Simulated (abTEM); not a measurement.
# Atom columns of GaPt₃ along [001]: a STEM simulation

GaPt₃ (space group Pm3̄m, No. 221), with a = 3.943 Å. Multislice simulation (abTEM) with 300 keV electrons focused to a probe of 25 mrad half-angle, through 16 Å of crystal along [001], averaged over 2 snapshots of vibrating atoms. The potential is that of free atoms plus the change by bonding from a density by PBE in GPAW (a 450 eV cutoff and 6 × 6 × 6 k-points).

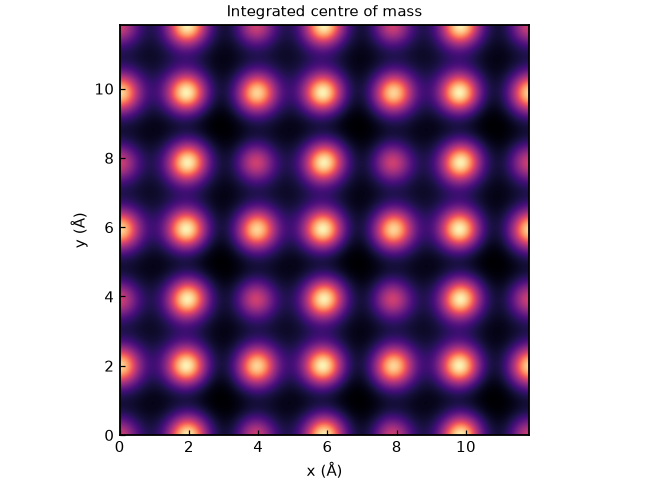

The integrated centre-of-mass signal is built from the deflection of the beam and is bright on the atoms; here the Pt column is the brightest and Ga the faintest of the columns.

The run says nothing on whether this crystal structure is the stable one.

Run time: 40 s on 1 thread of Arm Neoverse N1, shared host (abTEM, STEM image, GaPt3).
